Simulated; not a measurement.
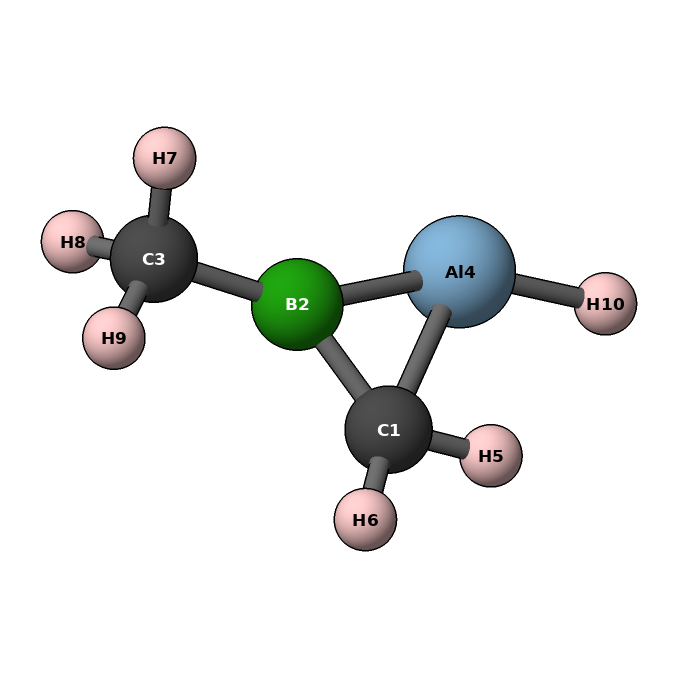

The questions are on Mulliken charges. Computed geometry: PBE0-D4/def2-TZVP optimisation. No frequency run is at hand to confirm it as a minimum. Properties computed with RKS PBE0-D4/def2-TZVP.

Q: Which atom carries the highest charge (most positive or least negative)?

A: H5 (0.18 e).

Q: And the lowest?

A: C3 (−0.43 e).

List the Mulliken charges.

| atom | value (e) |
| --- | --- |
| C1 | −0.38 |
| B2 | 0.02 |
| C3 | −0.43 |
| Al4 | 0.13 |
| H5 | 0.18 |
| H6 | 0.14 |
| H7 | 0.14 |
| H8 | 0.14 |
| H9 | 0.13 |
| H10 | −0.07 |

Mulliken values depend strongly on the basis set and can even reverse the polarity of a bond.

The PBE0-D4/def2-TZVP run behind this (10 atoms in its input) took 64 s of wall time on 2 threads of Intel Xeon Platinum 8259CL. The host was shared with other jobs. The program was a development build.
